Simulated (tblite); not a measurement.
**Geometry relaxation, with input and output: C3H7O3S (part 1 of 2)**

- system: C3H7O3S, multiplicity 2, SMILES C[CH]S(=O)(=O)OC
- method: GFN2-xTB geometry optimisation, gas phase (tblite 0.8.0)

It belongs to a series of runs on one base structure; here: H removed from sp3 C.

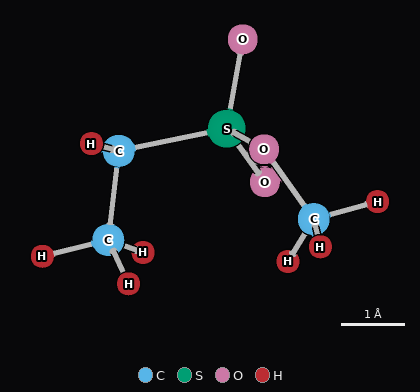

Figure 1. The structure as given in the input (ball-and-stick view, seen at a tilt). Bond lengths as drawn: C–C 1.51 Å, C–H 1.09 to 1.12 Å, C–O 1.38 Å, C–S 1.78 Å and O–S 1.50 to 1.67 Å.

**Summary**

```tsv
quantity	value
outcome	converged
total energy	−689.9519 eV
hardware	1 CPU thread, shared host
wall time	0.64 s
peak memory	0.18 GiB
```

**Input**
```
{"job": {"kind": "relax", "xc": "GFN2-xTB", "basis": "xTB"}, "charge": 0, "multiplicity": 2}
C      1.875100     0.556600     0.228800
C      1.192400     0.083600     1.491400
S     -0.201000    -0.915400     1.024100
O      0.202500    -1.570400    -0.269900
O     -0.468200    -1.969200     2.053000
O     -1.568700     0.037400     0.870300
C     -1.935500     0.178500    -0.453300
H      1.257400     1.305700    -0.310600
H      2.110700    -0.304200    -0.445500
H      2.847500     1.062600     0.430600
H      0.837800     0.975900     2.058200
H     -2.545300    -0.700900    -0.762300
H     -1.019100     0.188500    -1.042100
H     -2.586200     1.070800    -0.615000
```

The first line tells a small driver script what to run in tblite; the rest is the geometry in Å.

Run as:
```bash
OMP_NUM_THREADS=1 python <driver script> task.json out
```

**Output**
```
step      E/eV     max force
  0    -688.92387    5.340
  1    -689.41658    1.768
  2    -689.52665    1.246
  3    -689.65427    0.849
  4    -689.69421    0.634
  5    -689.74422    0.576
  6    -689.77278    0.499
  7    -689.80269    0.428
  8    -689.82362    0.309
  9    -689.83629    0.291
 10    -689.84315    0.236
 11    -689.84885    0.206
 12    -689.85513    0.197
 13    -689.86100    0.214
 14    -689.86527    0.190
 15    -689.86815    0.168
 16    -689.87050    0.147
 17    -689.87295    0.164
 18    -689.87587    0.182
 19    -689.87908    0.158
 20    -689.88223    0.138
 21    -689.88493    0.133
 22    -689.88714    0.122
 23    -689.88896    0.142
 24    -689.89025    0.107
 25    -689.89101    0.057
 26    -689.89146    0.051
 27    -689.89185    0.045
 28    -689.89227    0.084
 29    -689.89273    0.055
 30    -689.89328    0.061
 31    -689.89388    0.070
 32    -689.89463    0.084
 33    -689.89544    0.077
 34    -689.89611    0.061
 35    -689.89660    0.050
 36    -689.89697    0.045
 37    -689.89731    0.054
 38    -689.89764    0.052
 39    -689.89792    0.034
 40    -689.89816    0.039
 41    -689.89843    0.051
 42    -689.89876    0.060
 43    -689.89918    0.105
 44    -689.89965    0.068
 45    -689.90018    0.069
 46    -689.90078    0.068
 47    -689.90158    0.111
 48    -689.90290    0.141
 49    -689.90440    0.115
 50    -689.90575    0.075
 51    -689.90657    0.075
 52    -689.90713    0.092
 53    -689.90779    0.101
 54    -689.90863    0.076
 55    -689.91015    0.073
 56    -689.91075    0.062
 57    -689.91144    0.109
 58    -689.91288    0.078
 59    -689.91440    0.076
 60    -689.91608    0.106
 61    -689.91625    0.122
 62    -689.91709    0.058
 63    -689.91777    0.059
 64    -689.91843    0.071
 65    -689.91919    0.068
 66    -689.91973    0.059
 67    -689.92033    0.054
 68    -689.92095    0.058
 69    -689.92148    0.056
 70    -689.92183    0.045
 71    -689.92208    0.059
 72    -689.92240    0.061
 73    -689.92272    0.049
 74    -689.92324    0.060
 75    -689.92367    0.058
 76    -689.92491    0.091
 77    -689.92701    0.139
 78    -689.93051    0.181
 79    -689.93497    0.184
 80    -689.91350    0.763
 81    -689.93990    0.096
 82    -689.94150    0.080
 83    -689.94265    0.226
 84    -689.94397    0.078
 85    -689.94457    0.069
 86    -689.94639    0.133
 87    -689.94705    0.038
 88    -689.94738    0.042
 89    -689.94781    0.066
 90    -689.94825    0.058
 91    -689.94891    0.051
 92    -689.94935    0.057
 93    -689.94955    0.035
 94    -689.94967    0.037
 95    -689.94976    0.032
 96    -689.94987    0.029
 97    -689.95001    0.031
 98    -689.95014    0.030
 99    -689.95022    0.028
100    -689.95028    0.033
101    -689.95038    0.038
102    -689.95052    0.041
103    -689.95066    0.032
104    -689.95079    0.035
105    -689.95096    0.035
106    -689.95116    0.048
107    -689.95140    0.049
108    -689.95160    0.029
109    -689.95172    0.026
110    -689.95178    0.024
111    -689.95182    0.020
112    -689.95185    0.014
113    -689.95185    0.013
114    -689.95187    0.008
```

**Trajectory as extended XYZ (Å, eV, eV/Å), 34 of the 115 frames kept, from step=0 to step=114**
```
14
Properties=species:S:1:pos:R:3:forces:R:3 step=0 energy=-688.92387
C     1.8751    0.5566    0.2288    0.9010  -0.5310   0.1660
C     1.1924    0.0836    1.4914   -0.8470   2.4200  -1.4090
S    -0.2010   -0.9154    1.0241    0.5170  -5.3130   0.1480
O     0.2025   -1.5704   -0.2699   -1.2760   1.9630   2.0360
O    -0.4682   -1.9692    2.0530    0.2550   2.8170  -1.7050
O    -1.5687    0.0374    0.8703    1.1360  -0.2300   0.6820
C    -1.9355    0.1785   -0.4533   -1.0450  -0.1960  -0.9210
H     1.2574    1.3057   -0.3106    0.1800  -0.4780   0.2440
H     2.1107   -0.3042   -0.4455   -0.4970   0.6630   0.5290
H     2.8475    1.0626    0.4306   -0.6610  -0.2450   0.1620
H     0.8378    0.9759    2.0582    0.4460  -1.0290   0.1680
H    -2.5453   -0.7009   -0.7623    0.3690   0.3150   0.0330
H    -1.0191    0.1885   -1.0421   -0.2080   0.1920  -0.4550
H    -2.5862    1.0708   -0.6150    0.7300  -0.3480   0.3250
14
Properties=species:S:1:pos:R:3:forces:R:3 step=3 energy=-689.65427
C     1.8986    0.5517    0.2310   -0.1420   0.2290  -0.2390
C     1.1228    0.1641    1.3972   -0.4550  -0.0230   0.4030
S    -0.1637   -0.9895    1.0354   -0.3140  -0.5530  -0.5620
O     0.1547   -1.5252   -0.2670   -0.2590   0.0940   0.4000
O    -0.4817   -1.9246    2.0705    0.2820   0.5430  -0.0470
O    -1.4963    0.0080    0.8733    0.2090  -0.0600  -0.1860
C    -1.9449    0.1628   -0.4651    0.3470  -0.0970   0.2340
H     1.2762    1.2735   -0.2995    0.0190   0.2300  -0.4480
H     2.0848   -0.2826   -0.4229   -0.0420  -0.3500  -0.1650
H     2.8264    1.0557    0.4477    0.3070   0.1490   0.3350
H     0.8528    0.9392    2.0878    0.0060  -0.1160   0.3530
H    -2.5364   -0.6986   -0.7653   -0.0440  -0.1580  -0.0020
H    -1.0442    0.2026   -1.0727   -0.0980   0.0690  -0.4370
H    -2.5497    1.0623   -0.5926    0.1850   0.0420   0.3610
14
Properties=species:S:1:pos:R:3:forces:R:3 step=7 energy=-689.80269
C     1.8840    0.5731    0.2198   -0.0810   0.0680   0.0180
C     1.0506    0.1951    1.3739    0.2860   0.0780  -0.1520
S    -0.1776   -1.0065    1.0092    0.2720   0.2050   0.0370
O     0.1127   -1.5482   -0.2846    0.0070  -0.3170   0.0980
O    -0.4533   -1.8669    2.1083    0.0840  -0.0780   0.0530
O    -1.4499   -0.0095    0.8507   -0.2420   0.0770  -0.0610
C    -1.9143    0.1443   -0.4652   -0.1270   0.1100  -0.2370
H     1.2992    1.2974   -0.3722    0.2910  -0.0180  -0.0890
H     2.0633   -0.3028   -0.4181   -0.0520   0.2730   0.2530
H     2.8318    1.0576    0.5025   -0.3810  -0.1920  -0.0310
H     0.8554    0.9004    2.1641   -0.0070  -0.2530   0.0040
H    -2.5298   -0.7108   -0.7594    0.0340   0.0460   0.0350
H    -1.0716    0.2172   -1.1557   -0.0060  -0.0570  -0.0330
H    -2.5011    1.0591   -0.5155   -0.0780   0.0600   0.1040
14
Properties=species:S:1:pos:R:3:forces:R:3 step=10 energy=-689.84315
C     1.8687    0.5889    0.2162    0.0100   0.0530  -0.0250
C     1.0507    0.2069    1.3623   -0.1120  -0.0320  -0.0330
S    -0.1674   -1.0004    1.0047   -0.0050  -0.0920   0.0120
O     0.1018   -1.5894   -0.2759    0.0600  -0.0370   0.1780
O    -0.4288   -1.8464    2.1204    0.0400   0.0140   0.0640
O    -1.4551   -0.0090    0.8361    0.1190  -0.0720  -0.0470
C    -1.9147    0.1493   -0.4841   -0.0470   0.0420   0.0800
H     1.3335    1.3121   -0.4133    0.0780   0.0720  -0.0300
H     2.0523   -0.2905   -0.3970   -0.0050  -0.0290  -0.0230
H     2.8057    1.0448    0.5215    0.0960   0.0950   0.0180
H     0.8557    0.8614    2.1919    0.0460  -0.1450  -0.0130
H    -2.5268   -0.7110   -0.7558   -0.0900   0.0430  -0.0990
H    -1.0810    0.2167   -1.1887   -0.0400   0.0040   0.0780
H    -2.4953    1.0662   -0.4803   -0.1500   0.0850  -0.1610
14
Properties=species:S:1:pos:R:3:forces:R:3 step=14 energy=-689.86527
C     1.8678    0.6072    0.2104    0.0680  -0.0230  -0.0100
C     1.0318    0.2131    1.3386    0.0410   0.0490  -0.0260
S    -0.1608   -1.0135    1.0120   -0.0360  -0.0190  -0.0030
O     0.1135   -1.6347   -0.2473    0.0460  -0.0920  -0.0860
O    -0.4076   -1.8317    2.1514   -0.0390   0.0620   0.0650
O    -1.4440   -0.0209    0.8215   -0.1820  -0.0040   0.0560
C    -1.9298    0.1600   -0.4866   -0.0070  -0.0550  -0.0360
H     1.3735    1.3385   -0.4444   -0.0090   0.0150   0.0640
H     2.0455   -0.2844   -0.3891    0.0600   0.0360  -0.0810
H     2.8055    1.0553    0.5372    0.0180  -0.0010  -0.0020
H     0.8675    0.8046    2.2137    0.0500   0.0180   0.0780
H    -2.5460   -0.6952   -0.7742   -0.0750   0.0580  -0.0020
H    -1.0983    0.2206   -1.1921   -0.0090   0.0670  -0.0110
H    -2.5191    1.0806   -0.4931    0.0740  -0.1100  -0.0060
14
Properties=species:S:1:pos:R:3:forces:R:3 step=17 energy=-689.87295
C     1.8763    0.6102    0.2075   -0.0220   0.0150   0.0140
C     1.0288    0.2180    1.3306   -0.0120  -0.0030   0.0070
S    -0.1641   -1.0198    1.0118    0.0170   0.0890  -0.0290
O     0.1227   -1.6564   -0.2416   -0.0860   0.0480   0.1310
O    -0.4068   -1.8191    2.1673   -0.0130   0.0690  -0.0450
O    -1.4614   -0.0297    0.8229   -0.0140  -0.1520  -0.0510
C    -1.9354    0.1566   -0.4886   -0.0010  -0.0190  -0.0100
H     1.3836    1.3491   -0.4429    0.0160  -0.0260   0.0690
H     2.0531   -0.2784   -0.3999    0.0510   0.0830  -0.0210
H     2.8120    1.0602    0.5405   -0.0050  -0.0500  -0.0100
H     0.8796    0.7891    2.2263    0.0770  -0.0360  -0.0580
H    -2.5642   -0.6841   -0.7828   -0.0360  -0.0560  -0.0330
H    -1.1037    0.2297   -1.1910    0.0300  -0.0180  -0.0140
H    -2.5210    1.0742   -0.5023   -0.0020   0.0570   0.0500
14
Properties=species:S:1:pos:R:3:forces:R:3 step=21 energy=-689.88493
C     1.8867    0.6220    0.2063    0.0210   0.0120  -0.0070
C     1.0163    0.2302    1.3096    0.0130  -0.0240  -0.0080
S    -0.1715   -1.0128    1.0139   -0.0680  -0.0600   0.0600
O     0.1181   -1.6949   -0.2107    0.0120   0.0480  -0.0880
O    -0.4017   -1.7711    2.1979    0.0260   0.0090   0.0800
O    -1.4959   -0.0833    0.8082   -0.0360   0.0400  -0.0160
C    -1.9511    0.1469   -0.5027   -0.0510   0.0240  -0.0230
H     1.4107    1.3722   -0.4366   -0.0370   0.0680  -0.0120
H     2.0760   -0.2476   -0.4221   -0.0230  -0.0320   0.0020
H     2.8224    1.0559    0.5536    0.0400  -0.0030   0.0480
H     0.9253    0.7422    2.2456    0.0640   0.0140  -0.0260
H    -2.6023   -0.6746   -0.8110    0.0720   0.0080  -0.0970
H    -1.1132    0.2377   -1.1988   -0.0310  -0.1240   0.0360
H    -2.5206    1.0769   -0.4955   -0.0020   0.0210   0.0510
14
Properties=species:S:1:pos:R:3:forces:R:3 step=24 energy=-689.89025
C     1.8938    0.6300    0.2045   -0.0030  -0.0010  -0.0240
C     1.0116    0.2323    1.2981    0.0180   0.0050  -0.0320
S    -0.1819   -1.0131    1.0190    0.0260   0.0280  -0.0210
O     0.1147   -1.7050   -0.1997   -0.0080   0.0050  -0.0220
O    -0.3965   -1.7458    2.2226    0.0090  -0.0160  -0.0010
O    -1.5184   -0.1096    0.7989   -0.0550   0.0460   0.0790
C    -1.9654    0.1445   -0.5114    0.0290  -0.0250   0.0330
H     1.4207    1.3917   -0.4313    0.0300   0.0080   0.0230
H     2.0853   -0.2336   -0.4335   -0.0470  -0.0010   0.0100
H     2.8325    1.0519    0.5657   -0.0430  -0.0160   0.0130
H     0.9597    0.7194    2.2490    0.0270   0.0160   0.0230
H    -2.6140   -0.6700   -0.8407   -0.0090   0.0270  -0.0530
H    -1.1205    0.2238   -1.1974    0.0130  -0.0350  -0.0130
H    -2.5222    1.0830   -0.4861    0.0140  -0.0410  -0.0150
14
Properties=species:S:1:pos:R:3:forces:R:3 step=28 energy=-689.89227
C     1.8931    0.6292    0.2025   -0.0090   0.0040   0.0100
C     1.0137    0.2323    1.2970   -0.0290   0.0480   0.0630
S    -0.1835   -1.0086    1.0191   -0.0280  -0.0190   0.0270
O     0.1100   -1.6970   -0.2029   -0.0170   0.0250   0.0030
O    -0.3938   -1.7464    2.2210    0.0260  -0.0030  -0.0210
O    -1.5270   -0.1076    0.8078    0.0130  -0.0290  -0.0440
C    -1.9630    0.1404   -0.5077   -0.0090   0.0030  -0.0230
H     1.4225    1.3966   -0.4259    0.0120   0.0230  -0.0180
H     2.0780   -0.2342   -0.4358   -0.0260  -0.0040  -0.0220
H     2.8297    1.0478    0.5688    0.0160  -0.0140  -0.0030
H     0.9695    0.7237    2.2484    0.0110  -0.0280  -0.0270
H    -2.6136   -0.6671   -0.8524    0.0010  -0.0060   0.0400
H    -1.1170    0.2122   -1.1943    0.0230  -0.0040   0.0450
H    -2.5192    1.0784   -0.4877    0.0150   0.0050  -0.0290
14
Properties=species:S:1:pos:R:3:forces:R:3 step=31 energy=-689.89388
C     1.8911    0.6336    0.2014    0.0040   0.0160  -0.0050
C     1.0047    0.2431    1.2930   -0.0180   0.0100  -0.0390
S    -0.1878   -1.0047    1.0217   -0.0010  -0.0170  -0.0090
O     0.1017   -1.6977   -0.1976    0.0450   0.0020  -0.0460
O    -0.3833   -1.7389    2.2273   -0.0050  -0.0150   0.0370
O    -1.5369   -0.1212    0.8060   -0.0670   0.0170   0.0110
C    -1.9650    0.1356   -0.5105   -0.0050   0.0100  -0.0200
H     1.4378    1.4118   -0.4278   -0.0070   0.0000   0.0080
H     2.0673   -0.2287   -0.4431   -0.0260   0.0220   0.0150
H     2.8299    1.0406    0.5761    0.0250  -0.0360  -0.0220
H     0.9893    0.7089    2.2558   -0.0060   0.0030   0.0280
H    -2.6222   -0.6626   -0.8628    0.0120  -0.0370   0.0430
H    -1.1127    0.2029   -1.1882    0.0300  -0.0080   0.0090
H    -2.5146    1.0767   -0.4935    0.0190   0.0320  -0.0090
14
Properties=species:S:1:pos:R:3:forces:R:3 step=35 energy=-689.89660
C     1.8845    0.6379    0.2004   -0.0070   0.0060  -0.0030
C     0.9898    0.2600    1.2900   -0.0050  -0.0020   0.0010
S    -0.1951   -0.9990    1.0224    0.0030   0.0260  -0.0140
O     0.0970   -1.6777   -0.2060    0.0340  -0.0050   0.0370
O    -0.3712   -1.7442    2.2257   -0.0160   0.0290  -0.0360
O    -1.5574   -0.1284    0.8133    0.0220  -0.0220   0.0190
C    -1.9617    0.1297   -0.5119    0.0030  -0.0020   0.0380
H     1.4488    1.4287   -0.4242   -0.0100   0.0240   0.0090
H     2.0366   -0.2240   -0.4494   -0.0100  -0.0020  -0.0030
H     2.8344    1.0184    0.5751    0.0170  -0.0280  -0.0190
H     1.0067    0.7054    2.2636   -0.0350  -0.0200  -0.0010
H    -2.6219   -0.6680   -0.8603    0.0200   0.0090  -0.0160
H    -1.0922    0.1820   -1.1699   -0.0330  -0.0200  -0.0090
H    -2.4989    1.0786   -0.5110    0.0170   0.0080  -0.0020
14
Properties=species:S:1:pos:R:3:forces:R:3 step=38 energy=-689.89764
C     1.8824    0.6412    0.1993    0.0030  -0.0050  -0.0020
C     0.9849    0.2653    1.2875    0.0160   0.0340   0.0360
S    -0.1962   -0.9949    1.0210    0.0160  -0.0200   0.0200
O     0.1032   -1.6768   -0.2033    0.0060   0.0040  -0.0100
O    -0.3702   -1.7398    2.2240   -0.0070   0.0070   0.0200
O    -1.5629   -0.1340    0.8168    0.0170   0.0010  -0.0370
C    -1.9616    0.1286   -0.5088   -0.0020  -0.0050  -0.0200
H     1.4520    1.4378   -0.4223    0.0080   0.0100   0.0210
H     2.0272   -0.2212   -0.4514   -0.0240  -0.0050  -0.0230
H     2.8388    1.0077    0.5719   -0.0030  -0.0050  -0.0070
H     1.0067    0.6983    2.2671   -0.0230  -0.0120  -0.0240
H    -2.6206   -0.6683   -0.8616   -0.0130   0.0230  -0.0030
H    -1.0919    0.1740   -1.1670   -0.0070  -0.0090   0.0070
H    -2.4925    1.0816   -0.5152    0.0130  -0.0190   0.0210
14
Properties=species:S:1:pos:R:3:forces:R:3 step=41 energy=-689.89843
C     1.8809    0.6462    0.1974   -0.0030  -0.0060   0.0050
C     0.9768    0.2785    1.2835    0.0000  -0.0430  -0.0280
S    -0.1969   -0.9918    1.0227    0.0060  -0.0010  -0.0020
O     0.1061   -1.6778   -0.1987    0.0200  -0.0050   0.0040
O    -0.3658   -1.7282    2.2316    0.0080  -0.0080   0.0190
O    -1.5713   -0.1480    0.8142    0.0030   0.0090   0.0030
C    -1.9631    0.1239   -0.5108    0.0090  -0.0020  -0.0180
H     1.4639    1.4550   -0.4176    0.0100   0.0030   0.0210
H     2.0117   -0.2144   -0.4599   -0.0330   0.0140  -0.0030
H     2.8433    0.9939    0.5724    0.0010  -0.0030  -0.0070
H     1.0150    0.6822    2.2731   -0.0060   0.0370   0.0190
H    -2.6275   -0.6638   -0.8704   -0.0420  -0.0020  -0.0010
H    -1.0911    0.1618   -1.1638    0.0340  -0.0010  -0.0280
H    -2.4826    1.0821   -0.5160   -0.0080   0.0090   0.0180
14
Properties=species:S:1:pos:R:3:forces:R:3 step=45 energy=-689.90018
C     1.8753    0.6489    0.1965   -0.0090   0.0090   0.0050
C     0.9713    0.2867    1.2837    0.0070  -0.0160   0.0120
S    -0.1935   -0.9888    1.0255   -0.0070  -0.0140   0.0050
O     0.1244   -1.6736   -0.1931   -0.0200  -0.0390   0.0130
O    -0.3611   -1.7195    2.2384    0.0130  -0.0240  -0.0110
O    -1.5756   -0.1602    0.8103    0.0180  -0.0380  -0.0130
C    -1.9595    0.1172   -0.5167   -0.0070   0.0100   0.0150
H     1.4774    1.4813   -0.3972   -0.0170   0.0280  -0.0030
H     1.9690   -0.2045   -0.4754   -0.0040   0.0110  -0.0090
H     2.8518    0.9659    0.5618    0.0110  -0.0270   0.0180
H     1.0092    0.6795    2.2777    0.0220   0.0640   0.0120
H    -2.6439   -0.6558   -0.8763    0.0280   0.0190   0.0110
H    -1.0808    0.1389   -1.1645   -0.0570   0.0030  -0.0130
H    -2.4646    1.0835   -0.5129    0.0210   0.0150  -0.0410
14
Properties=species:S:1:pos:R:3:forces:R:3 step=48 energy=-689.90290
C     1.8671    0.6489    0.1979    0.0060   0.0220  -0.0320
C     0.9772    0.2798    1.2944    0.0320   0.1240   0.0590
S    -0.1875   -0.9913    1.0283    0.0750  -0.0730   0.0180
O     0.1477   -1.6753   -0.1856   -0.0580  -0.0400  -0.0400
O    -0.3587   -1.7255    2.2372   -0.0240  -0.0480   0.0520
O    -1.5702   -0.1718    0.8056   -0.0230   0.0110  -0.0060
C    -1.9542    0.1146   -0.5192   -0.0110   0.0060  -0.0010
H     1.4783    1.5085   -0.3667    0.0150  -0.0140   0.0380
H     1.9209   -0.1932   -0.4931    0.0200   0.0410   0.0030
H     2.8630    0.9311    0.5465   -0.0600  -0.0380   0.0070
H     0.9939    0.7108    2.2761    0.0130  -0.0030  -0.0670
H    -2.6557   -0.6440   -0.8741    0.0140  -0.0090   0.0020
H    -1.0791    0.1172   -1.1718   -0.0450   0.0050  -0.0100
H    -2.4433    1.0896   -0.5178    0.0450   0.0150  -0.0230
14
Properties=species:S:1:pos:R:3:forces:R:3 step=52 energy=-689.90713
C     1.8529    0.6598    0.1948   -0.0320  -0.0070   0.0270
C     0.9696    0.3005    1.2992   -0.0610  -0.0610  -0.0330
S    -0.1744   -0.9992    1.0380   -0.0680   0.0100  -0.0100
O     0.1634   -1.6879   -0.1739    0.0230  -0.0050   0.0400
O    -0.3468   -1.7257    2.2526    0.0100  -0.0010  -0.0240
O    -1.5735   -0.2045    0.7973    0.0160   0.0390   0.0180
C    -1.9494    0.1046   -0.5260    0.0190  -0.0110   0.0120
H     1.5039    1.5623   -0.3215    0.0210   0.0430  -0.0010
H     1.8444   -0.1591   -0.5226    0.0320   0.0100  -0.0320
H     2.8686    0.8649    0.5345    0.0180   0.0130  -0.0010
H     0.9965    0.7321    2.2790   -0.0090  -0.0030  -0.0320
H    -2.6796   -0.6258   -0.8818   -0.0060   0.0030   0.0180
H    -1.0809    0.0770   -1.1850    0.0170  -0.0240   0.0010
H    -2.3953    1.1006   -0.5269    0.0190  -0.0060   0.0140
14
Properties=species:S:1:pos:R:3:forces:R:3 step=55 energy=-689.91015
C     1.8350    0.6720    0.1922    0.0140   0.0160  -0.0290
C     0.9488    0.3154    1.2947    0.0280  -0.0040  -0.0050
S    -0.1736   -1.0021    1.0459   -0.0010  -0.0140   0.0030
O     0.1889   -1.6986   -0.1539   -0.0370  -0.0050  -0.0210
O    -0.3345   -1.7227    2.2650   -0.0290   0.0100   0.0130
O    -1.5809   -0.2297    0.7938    0.0040  -0.0230  -0.0280
C    -1.9414    0.0913   -0.5316    0.0050   0.0140   0.0020
H     1.5417    1.6237   -0.2696    0.0210  -0.0100   0.0050
H     1.7693   -0.1143   -0.5573    0.0220   0.0320  -0.0470
H     2.8716    0.7947    0.5155   -0.0250   0.0130   0.0310
H     0.9950    0.7426    2.2752   -0.0370  -0.0030   0.0000
H    -2.7063   -0.6059   -0.8866    0.0370   0.0380   0.0500
H    -1.0747    0.0251   -1.1922   -0.0070  -0.0430   0.0380
H    -2.3395    1.1081   -0.5331    0.0050  -0.0210  -0.0110
```

Hardware: one thread of Arm Neoverse V1. The machine was shared with other jobs.
